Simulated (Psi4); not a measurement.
# SnH3OF (SMILES [OH][SnH2][F]) at B2PLYP/def2-SVPD (core potential, density fitting for correlation)

What is the energy change on altering one bond length of SnH3OF at B2PLYP/def2-SVPD (core potential, density fitting for correlation)? 

Program for the calculation: Psi4 1.11.

8 further runs of the same task are left out: 7 that didn't finish, 1 set aside as unsound or not needed. Runs told in other sessions of the task aren't counted.

### Step 1. Starting point

The species is SnH3OF (6 atoms), meant as a singlet with charge 0. As SMILES, `[OH][SnH2][F]`. The coordinates come from a PBE0-D4/def2-TZVP relaxation. This is one conformer, not always the lowest.

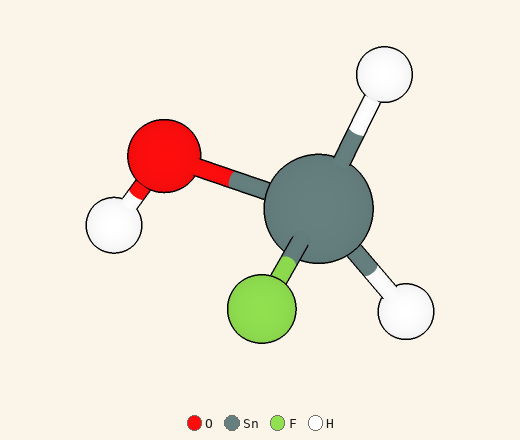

Viewed from a chosen angle; oxygen red, tin teal, fluorine green, hydrogen white.

### Step 2. A single-point energy at B2PLYP/def2-SVPD (core potential, density fitting for correlation)

File fh3osn_ase.py:

```python
import numpy as np
from ase.calculators.psi4 import Psi4
from ase import Atoms

atoms = Atoms(['O', 'Sn', 'F', 'H', 'H', 'H'], positions=[
    [-1.414400, -0.333000, -0.425000],
    [0.302300, 0.255900, 0.283700],
    [1.409100, -1.315100, 0.302100],
    [-1.368600, -0.685700, -1.316700],
    [1.096100, 1.317100, -0.782100],
    [0.017500, 0.696700, 1.891900],
])
calc = Psi4(atoms=atoms, method='b2plyp', basis='def2-SVPD', memory='2200MB', num_threads=1, charge=0, multiplicity=1, label='fh3osn', reference='rks')
calc.psi4.set_options({'puream': True, 'e_convergence': 1e-09, 'd_convergence': 1e-08, 'scf_type': 'pk', 'dft_radial_points': 99, 'dft_spherical_points': 590, 'num_frozen_docc': 6})
atoms.calc = calc

print(f'energy: {atoms.get_potential_energy():.6f} eV')
```

Run with:

```sh
$ python fh3osn_ase.py
```

fh3osn.dat:

```text
[...]
    !!!  WARNING: ECP capability is in beta. Please check occupations closely.  !!!
[...]
  Running in c1 symmetry.
[...]
  Nuclear repulsion =  145.590402924990826
[...]
  Multiplicity = 1
[...]
  Nalpha       = 21
  Nbeta        = 21
[...]
    Number of basis functions: 102
[...]
   @RKS iter   1:  -390.23103112019851   -1.54583e+00   7.90492e-03 ADIIS/DIIS
[...]
   @RKS iter  11:  -390.48836275176257   -5.11591e-12   3.10126e-09 DIIS
[...]
    Orbital Energies [Eh]
    ---------------------
    Doubly Occupied:
       1A    -25.317133     2A    -19.740189     3A     -5.465166
       4A     -3.745493     5A     -3.743791     6A     -3.741678
       7A     -1.288748     8A     -1.214005     9A     -1.196481
      10A     -1.193991    11A     -1.192637    12A     -1.176419
      13A     -1.089031    14A     -0.627026    15A     -0.543967
      16A     -0.488112    17A     -0.486023    18A     -0.469270
      19A     -0.422482    20A     -0.410398    21A     -0.388882
[...]
  @RKS Final Energy:  -390.48836275176257
   => Energetics <=
    Nuclear Repulsion Energy =            145.5904029249908262
    One-Electron Energy =                -911.2031571453931065
    Two-Electron Energy =                 393.4900880546276767
    DFT Exchange-Correlation Energy =     -18.3656965859879797
    Empirical Dispersion Energy =           0.0000000000000000
    VV10 Nonlocal Energy =                  0.0000000000000000
    Total Energy =                       -390.4883627517625655
[...]
 Multipole Moments:
 ------------------------------------------------------------------------------------
     Multipole            Electronic (a.u.)      Nuclear  (a.u.)        Total (a.u.)
 ------------------------------------------------------------------------------------
 L = 1.  Multiply by 2.5417464519 to convert [e a0] to [Debye]
 Dipole X            :          5.5242206           -5.5037722            0.0204483
 Dipole Y            :         16.1228467          -15.1119238            1.0109229
 Dipole Z            :          6.1080127           -6.3430160           -0.2350033
 Magnitude           :                                                    1.0380799
[...]
```

The script printed:

```text
energy: -10630.522176 eV
```

Run time: 14 s. Hardware: 1 thread of Intel Xeon Platinum 8488C (Sapphire Rapids), shared host; peak memory 0.87 GiB.

### Step 3. The distorted shape

File input.in:

```
memory 2.2 GB

molecule mol {
  0 1
  O     -1.186559    -0.685642    -1.711567
  Sn     0.530141    -0.096742    -1.002867
  F      1.636941    -1.667742    -0.984467
  H     -1.140759    -1.038342    -2.603267
  H      1.323941     0.964458    -2.068667
  H      0.017500     0.696700     1.891900
  units angstrom
  symmetry c1
  no_reorient
  no_com
}

set globals {
  basis                def2-SVPD
  puream               true
  e_convergence        1e-09
  d_convergence        1e-08
  scf_type             pk
  dft_radial_points    99
  dft_spherical_points 590
  num_frozen_docc      6
}

energy("b2plyp")
```

Run with:

```sh
$ psi4 -n 1 input.in input.out
```

input.out:

```text
[...]
    !!!  WARNING: ECP capability is in beta. Please check occupations closely.  !!!
[...]
  Running in c1 symmetry.
[...]
  Nuclear repulsion =  141.578661615840048
[...]
  Multiplicity = 1
[...]
  Nalpha       = 21
  Nbeta        = 21
[...]
    Number of basis functions: 102
[...]
   @RKS iter   1:  -389.84485841669482   -1.26574e+00   8.84545e-03 DIIS/ADIIS
[...]
   @RKS iter  13:  -390.35967654049580   -1.53477e-11   6.29338e-09 DIIS
[...]
    Orbital Energies [Eh]
    ---------------------
    Doubly Occupied:
       1A    -25.335300     2A    -19.755775     3A     -5.492360
       4A     -3.771856     5A     -3.770794     6A     -3.768833
       7A     -1.307064     8A     -1.237652     9A     -1.221747
      10A     -1.219430    11A     -1.218775    12A     -1.199131
      13A     -1.105093    14A     -0.627468    15A     -0.557678
      16A     -0.502739    17A     -0.497044    18A     -0.479329
      19A     -0.427304    20A     -0.410739    21A     -0.305354
[...]
  @RKS Final Energy:  -390.35967654049580
   => Energetics <=
    Nuclear Repulsion Energy =            141.5786616158400477
    One-Electron Energy =                -902.4297182485036046
    Two-Electron Energy =                 388.7863828165643554
    DFT Exchange-Correlation Energy =     -18.2950027243965501
    Empirical Dispersion Energy =           0.0000000000000000
    VV10 Nonlocal Energy =                  0.0000000000000000
    Total Energy =                       -390.3596765404957978
[...]
 Multipole Moments:
 ------------------------------------------------------------------------------------
     Multipole            Electronic (a.u.)      Nuclear  (a.u.)        Total (a.u.)
 ------------------------------------------------------------------------------------
 L = 1.  Multiply by 2.5417464519 to convert [e a0] to [Debye]
 Dipole X            :        -32.2097659           32.3214618            0.1116959
 Dipole Y            :         42.3813564          -41.5745833            0.8067731
 Dipole Z            :         88.6973530          -89.5651703           -0.8678173
 Magnitude           :                                                    1.1901537
[...]
```

Run time: 17 s. Hardware: 1 thread of Intel Xeon Platinum 8488C (Sapphire Rapids), shared host; peak memory 0.84 GiB.

### Step 4. What came out

Level: B2PLYP/def2-SVPD (core potential, density fitting for correlation), 6 core orbitals frozen.

| quantity | value |
| --- | --- |
| first shape: total energy | -390.66449 Eh |
| first shape: HOMO energy (SCF part's orbitals) | -10.58 eV |
| first shape: LUMO energy (SCF part's orbitals) | 0.38 eV |
| first shape: HOMO–LUMO gap (SCF part's orbitals) | 10.96 eV |
| distorted shape: total energy | -390.54566 Eh |
| distorted shape: HOMO energy (SCF part's orbitals) | -8.31 eV |
| distorted shape: LUMO energy (SCF part's orbitals) | -3.22 eV |
| distorted shape: HOMO–LUMO gap (SCF part's orbitals) | 5.09 eV |
| energy change with the Sn2–H6 bond stretched from 1.692 to 3.045 Å | 3.233 eV |

**Reading.** With the Sn2–H6 bond stretched from 1.692 to 3.045 Å the energy rises by 3.23 eV (75 kcal/mol). The first shape isn't relaxed at this level, so the change isn't measured from a minimum. A restricted reference can't describe the breaking bond well at this length.
